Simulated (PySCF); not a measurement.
System: C₇H₁₇AlO₂.

Input file:

```
{"job": {"kind": "nmr", "xc": "PBE0", "basis": {"default": "pcSseg-1", "Al": "pcSseg-2"}}, "charge": 0, "multiplicity": 1}
Al     1.155006     0.288511     0.770280
C      0.997871     0.131936     2.724712
H      1.413407    -0.814638     3.112933
H     -0.048564     0.203441     3.067386
H      1.549915     0.939634     3.235944
C      2.872429    -0.112065    -0.094260
H      3.620574     0.664951     0.140989
H      2.800216    -0.161922    -1.193166
H      3.302579    -1.067173     0.254932
O      0.047348     1.431922    -0.000702
C     -0.926600     0.921156    -0.855293
C     -0.363720     0.761327    -2.270597
C     -2.139774     1.843145    -0.859690
C     -1.341410    -0.452620    -0.300193
O     -0.128952    -1.107092     0.085832
C     -0.275992    -2.388422     0.660821
H      0.035819     1.728628    -2.606522
H      0.461949     0.033741    -2.278573
H     -1.131648     0.427824    -2.986430
H     -1.844384     2.824104    -1.258469
H     -2.502031     1.992245     0.168151
H     -2.960696     1.447209    -1.478491
H     -1.865281    -1.078688    -1.041374
H     -1.976567    -0.334576     0.596070
H      0.727888    -2.756273     0.908624
H     -0.746866    -3.073778    -0.060990
H     -0.885094    -2.338148     1.578485
```

Command:

```sh
OMP_NUM_THREADS=2 python probes_run.py task.json out
```

Geometry: PBE0-D3(BJ)/def2-SVP.

Level of theory: PySCF 2.14.0, PBE0/pcSseg-1 Al:pcSseg-2, SCF density, gas phase, non-relativistic.

What will maps of the electron density and electron localisation function show?

Answer. C–O (1.41 Å): ρ is about 2 e/Å³ halfway, with its minimum of 1.7 e/Å³ about 0.5 Å from C; the ELF peaks at about 0.90 between the atoms: a shared but strongly polarised pair.
C–C (1.54 Å): the density is about 1.7 e/Å³ at the midpoint; the ELF peaks at about 0.95 between the atoms: a covalent bond.
C–H (1.10 Å): ρ at the midpoint is about 2 e/Å³; the ELF climbs to about 1 towards the hydrogen, as it does in any bond to H; an ordinary covalent bond to hydrogen.

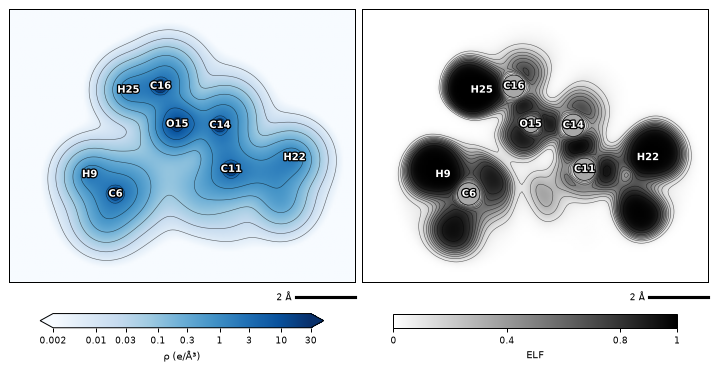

Computed electron density and electron localisation function on the plane of atoms C14, O15 and C16, in this order. Grey discs cover the atomic cores in the ELF map. 

Cost: the PBE0/pcSseg-1 Al:pcSseg-2 NMR shielding run behind this (27 atoms in its input) took 70 s (wall time) on 2 threads of Intel Xeon Platinum 8259CL, with a peak memory of 2.2 GiB. The host was shared, so the time is rough.
